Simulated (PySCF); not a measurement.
# SiNH₅: NMR shielding calculation

- system: SiNH₅, SMILES N[SiH3]
- method: GIAO CAM-B3LYP/def2-TZVP NMR shielding, non-relativistic, IEF-PCM cyclohexane (PySCF 2.14.0)

The geometry comes from this level: GFN2-xTB. It belongs to a series of runs on one base structure; here: solvent cyclohexane; CAM-B3LYP/def2-TZVP. Figures and captions count atoms from 1; the log counts them from 0 in places.

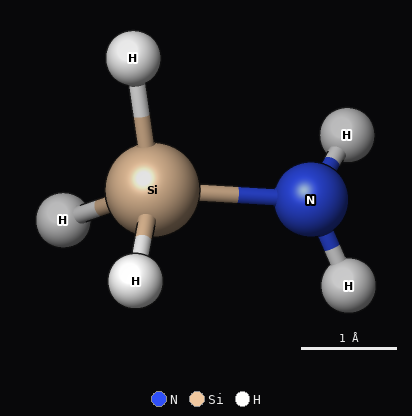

The structure as given in the input (ball-and-stick view, seen at a tilt). Bond lengths as drawn: H–N 1.01 Å, H–Si 1.46 to 1.47 Å and N–Si 1.72 Å.

## Summary

```csv
quantity,value
outcome,converged
total energy,−347.281945 hartree
HOMO,−8.78 eV
LUMO,1.27 eV
dipole moment,1.34 D
"isotropic shielding, N",266.5 ppm
"isotropic shielding, Si",377.2 ppm
"isotropic shielding, H",27.0 to 32.2 ppm
hardware,"1 CPU thread, shared host"
wall time,4.6 s
peak memory,0.4 GiB
```

Settings chosen away from the usual ones: solvent cyclohexane; CAM-B3LYP/def2-TZVP.

## Input file
```
{"job": {"kind": "nmr", "xc": "CAM-B3LYP", "basis": "def2-TZVP", "solvent": "cyclohexane", "pop": true}, "charge": 0, "multiplicity": 1}
N      0.982705    -0.184277     0.308346
Si    -0.658239     0.165281    -0.083623
H      1.709408     0.366543    -0.120173
H      1.273943    -1.147788     0.352325
H     -1.446963    -0.640950     0.844551
H     -0.799883     1.602376     0.134964
H     -1.057638    -0.156280    -1.463467
```

The first line tells a small driver script what to run in PySCF; the rest is the geometry in Å.

Command:
```bash
OMP_NUM_THREADS=1 python <driver script> task.json out
```

## What the program printed
```
coarse grid: 5792 points
cycle   1  E = -347.2537042499  dE = -9.438e-02  |g| = 3.989e-01  |ddm| = 1.730e+00
cycle   2  E = -347.2472248186  dE =  6.479e-03  |g| = 4.500e-01  |ddm| = 4.619e-01
cycle   3  E = -347.2873206894  dE = -4.010e-02  |g| = 2.614e-02  |ddm| = 2.434e-01
cycle   4  E = -347.2874820355  dE = -1.613e-04  |g| = 6.323e-03  |ddm| = 2.316e-02
cycle   5  E = -347.2874899908  dE = -7.955e-06  |g| = 8.263e-04  |ddm| = 5.839e-03
final grid: 49784 points
cycle   6  E = -347.2819432602  dE = -6.993e-06  |g| = 2.783e-03  |ddm| = 6.721e-03
cycle   7  E = -347.2819427782  dE =  4.820e-07  |g| = 3.242e-03  |ddm| = 3.170e-03
cycle   8  E = -347.2819447795  dE = -2.001e-06  |g| = 1.056e-04  |ddm| = 1.602e-03
cycle   9  E = -347.2819447834  dE = -3.926e-09  |g| = 4.697e-05  |ddm| = 1.494e-04
cycle  10  E = -347.2819447840  dE = -5.404e-10  |g| = 9.057e-06  |ddm| = 4.456e-05
```

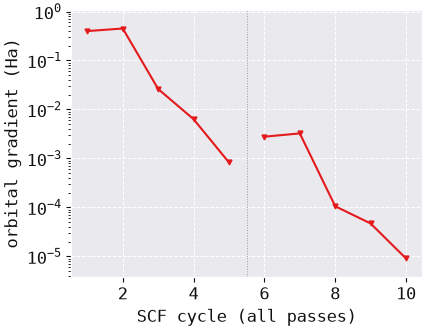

Convergence of the self-consistent field: orbital gradient against the SCF cycle. The dotted line marks the change from a coarse to the final integration grid. The first 5 cycles use a coarse grid, the final grid takes over at cycle 6, and the field converges after 10 cycles in all.

```
converged SCF energy = -347.2819447840

GIAO shielding tensors (ppm)
atom      isotropic    diamagn.    paramagn.     s11        s22        s33       span
  0 N      266.522     312.239     -45.717    237.148    265.626    296.792     59.644
  1 Si     377.193     877.882    -500.688    331.229    355.223    445.128    113.900
  2 H       32.174      30.215       1.958     25.377     28.339     42.805     17.428
  3 H       32.178      30.217       1.961     25.381     28.343     42.811     17.430
  4 H       27.211      29.626      -2.416     24.158     25.800     31.674      7.516
  5 H       27.213      29.628      -2.415     24.171     25.798     31.670      7.499
  6 H       26.976      29.544      -2.568     23.697     25.103     32.127      8.430
```

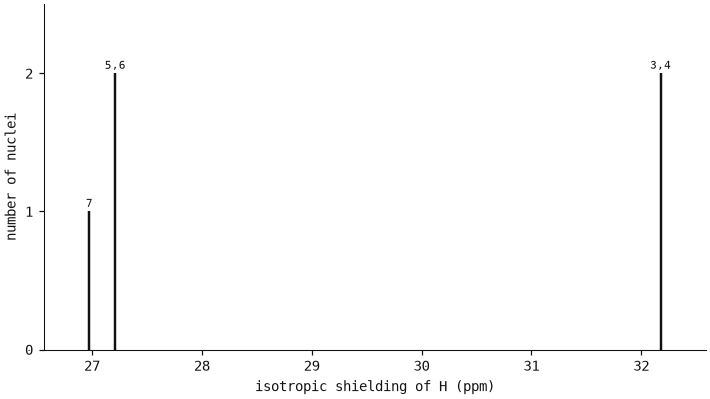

Isotropic shieldings of the hydrogen nuclei in this fixed geometry, labelled by atom number; shielding grows to the right, so chemical shift grows to the left. The least shielded is H7 (27.0 ppm), the most shielded H4 (32.2 ppm).

Hardware: one thread of Arm Neoverse V1. The machine was shared with other jobs.
